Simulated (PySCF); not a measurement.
Excited-state calculation, with input and output: C₄H₄F₂N₂O₂

- system: C₄H₄F₂N₂O₂, SMILES OCc1nc(C(F)F)no1
- method: TDA PBE0/cc-pVDZ, vertical, gas phase, core orbitals frozen in the response (PySCF 2.14.0)

The geometry comes from this level: GFN2-xTB. It belongs to a series of runs on one base structure; here: PBE0/cc-pVDZ; 25 states, TDA.

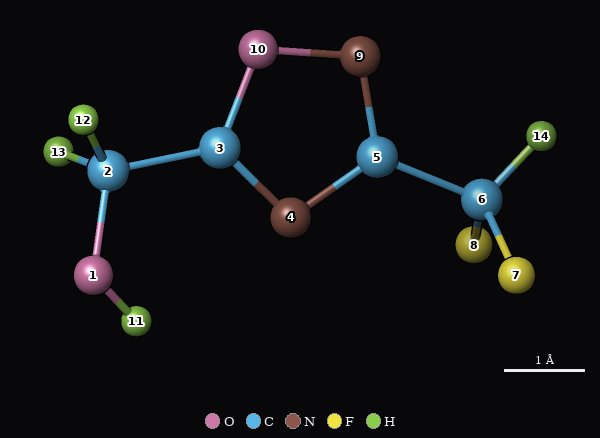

Figure 1. The structure (ball-and-stick view, seen at a tilt; atoms are numbered from 1 in the order of the input).

### Results in brief

- outcome: converged
- total energy: −613.810312 hartree
- HOMO: −8.34 eV
- LUMO: −1.09 eV
- dipole moment: 1.59 D
- mean polarisability: 56.35 a.u.
- lowest excitation: 6.04 eV
- hardware: 1 CPU thread, shared host
- wall time: 24 s
- peak memory: 0.8 GiB

Settings chosen away from the usual ones: PBE0/cc-pVDZ; 25 states, TDA.

### Input file
```
{"job": {"kind": "uv", "xc": "PBE0", "basis": "cc-pVDZ", "nstates": 25, "ntriplets": 0, "tda": true}, "charge": 0, "multiplicity": 1}
O      2.593087     0.320569    -1.273471
C      2.315152    -0.315080    -0.065709
C      0.891114    -0.173217     0.336248
N     -0.101920     0.094375    -0.460678
C     -1.171076     0.085714     0.376206
C     -2.580138     0.339610    -0.050922
F     -2.679275     1.506673    -0.720838
F     -3.005526    -0.629890    -0.892090
N     -0.852186    -0.177526     1.612168
O      0.489010    -0.347679     1.598671
H      1.851132     0.192774    -1.878919
H      2.960948     0.127612     0.698915
H      2.543369    -1.395055    -0.119925
H     -3.254369     0.370646     0.818177
```

The first line tells a small driver script what to run in PySCF; the rest is the geometry in Å.

Launch command:
```bash
OMP_NUM_THREADS=1 python <driver script> task.json out
```

### Log
```
coarse grid: 13296 points
cycle   1  E = -613.6171920892  dE =  2.098e+00  |g| = 9.965e-01  |ddm| = 7.152e+00
cycle   2  E = -613.4146081916  dE =  2.026e-01  |g| = 1.467e+00  |ddm| = 2.973e+00
cycle   3  E = -613.7962732180  dE = -3.817e-01  |g| = 8.346e-02  |ddm| = 1.811e+00
cycle   4  E = -613.7969923810  dE = -7.192e-04  |g| = 5.773e-02  |ddm| = 1.668e-01
cycle   5  E = -613.7976413982  dE = -6.490e-04  |g| = 1.711e-02  |ddm| = 8.955e-02
cycle   6  E = -613.7976952274  dE = -5.383e-05  |g| = 7.208e-03  |ddm| = 2.734e-02
cycle   7  E = -613.7977064815  dE = -1.125e-05  |g| = 1.351e-03  |ddm| = 9.688e-03
cycle   8  E = -613.7977068131  dE = -3.316e-07  |g| = 4.748e-04  |ddm| = 2.314e-03
final grid: 133928 points
cycle   9  E = -613.8102843834  dE = -3.164e-05  |g| = 1.197e-02  |ddm| = 6.006e-02
cycle  10  E = -613.8102360618  dE =  4.832e-05  |g| = 2.013e-02  |ddm| = 3.730e-02
cycle  11  E = -613.8103109981  dE = -7.494e-05  |g| = 2.545e-03  |ddm| = 2.306e-02
cycle  12  E = -613.8103123478  dE = -1.350e-06  |g| = 5.181e-04  |ddm| = 3.666e-03
cycle  13  E = -613.8103123980  dE = -5.020e-08  |g| = 1.956e-04  |ddm| = 9.070e-04
cycle  14  E = -613.8103124051  dE = -7.068e-09  |g| = 8.061e-05  |ddm| = 3.133e-04
cycle  15  E = -613.8103124064  dE = -1.332e-09  |g| = 1.831e-05  |ddm| = 1.193e-04
cycle  16  E = -613.8103124065  dE = -5.912e-11  |g| = 6.627e-06  |ddm| = 3.022e-05
```

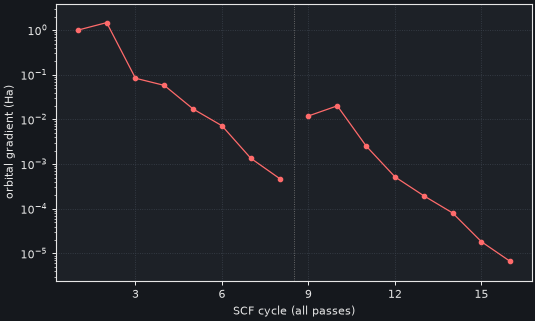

Figure 2. Convergence of the self-consistent field: orbital gradient against the SCF cycle. The dotted line marks the change from a coarse to the final integration grid. The first 8 cycles use a coarse grid, the final grid takes over at cycle 9, and the field converges after 16 cycles in all.

```
converged SCF energy = -613.8103124065

Static polarisability (au): isotropic 56.351, principal 38.053 55.202 75.796

Singlet excitations
state   eV       nm        f      main configurations
  1   6.0366    205.4   0.00529   H->L 0.39, H-2->L 0.36, H-1->L 0.24
  2   6.2924    197.0   0.02834   H->L 0.49, H-2->L 0.48
  3   7.2830    170.2   0.03782   H-5->L 0.54, H-1->L 0.13, H-3->L 0.08
  4   7.4148    167.2   0.05578   H->L+1 0.30, H-1->L 0.26, H-2->L+1 0.12
  5   7.5646    163.9   0.09996   H->L+1 0.34, H-1->L 0.25, H-5->L 0.18
  6   7.5949    163.2   0.00704   H-1->L+1 0.32, H-2->L+1 0.31, H-4->L 0.14
  7   7.7103    160.8   0.01071   H-3->L 0.85
  8   7.8287    158.4   0.01111   H-2->L+1 0.37, H-4->L 0.24, H-1->L+1 0.20
  9   8.3676    148.2   0.01467   H-6->L 0.80
 10   8.4841    146.1   0.00862   H->L+2 0.81
 11   8.8422    140.2   0.11065   H-5->L+1 0.44, H-3->L+1 0.17, H-1->L+1 0.10
 12   8.9867    138.0   0.11579   H-5->L+1 0.38, H-3->L+1 0.17, H-4->L 0.10
 13   9.0119    137.6   0.12527   H-3->L+1 0.56, H-4->L 0.08
 14   9.1440    135.6   0.04762   H->L+3 0.72, H->L+2 0.09, H->L+4 0.09
 15   9.2922    133.4   0.01083   H-7->L 0.85
 16   9.3949    132.0   0.02070   H-1->L+3 0.28, H-1->L+2 0.24, H->L+5 0.17
 17   9.4510    131.2   0.00952   H-1->L+2 0.58, H-1->L+3 0.10, H->L+5 0.09
 18   9.5145    130.3   0.00466   H-8->L 0.84
 19   9.5829    129.4   0.10989   H-4->L+1 0.62, H-2->L+3 0.09, H-2->L+2 0.08
 20   9.6870    128.0   0.02307   H-1->L+3 0.26, H->L+5 0.18, H->L+4 0.14
 21   9.7461    127.2   0.03218   H-2->L+2 0.51, H-6->L+1 0.33
 22   9.8292    126.1   0.01064   H-6->L+1 0.35, H-2->L+3 0.19, H-2->L+2 0.16
 23   9.9712    124.3   0.00278   H-9->L 0.89
 24  10.0618    123.2   0.00250   H->L+5 0.30, H->L+4 0.27, H-1->L+4 0.14
 25  10.1804    121.8   0.00488   H-10->L 0.76
```

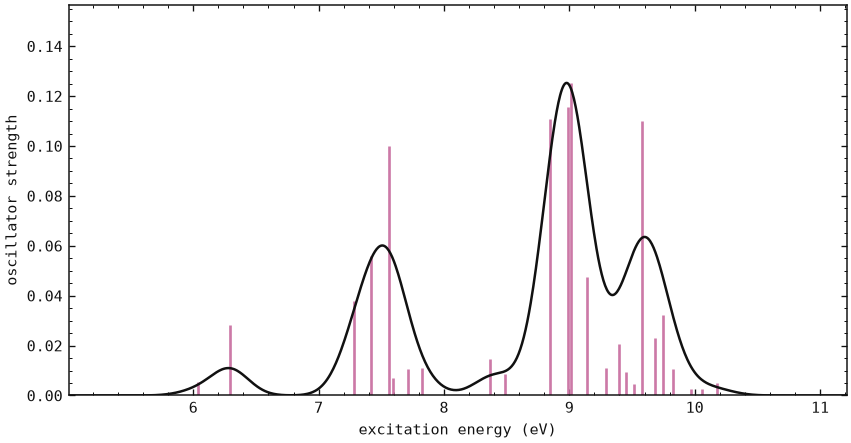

Figure 3. Computed excitations as sticks (degenerate states added up, dark ones marked on the axis), with a Gaussian envelope of 0.35 eV full width at half maximum, scaled to the tallest. Of the 25 states the lowest lies at 6.04 eV (f = 0.005); the strongest line is at 9.01 eV, or 138 nm (f = 0.125).

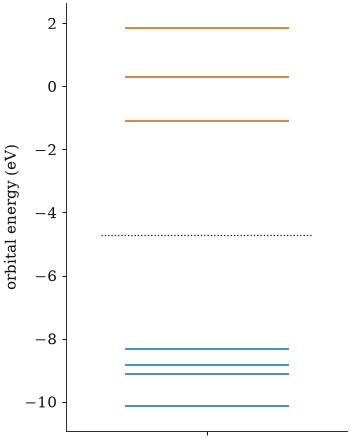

Figure 4. Orbital energies near the frontier; the dotted line parts filled from empty levels, and levels within 0.02 eV of each other stand side by side. Highest filled −8.34 eV, lowest empty −1.09 eV, 7.25 eV apart.

Hardware used: one thread of Arm Neoverse V2. The machine was shared with other jobs.
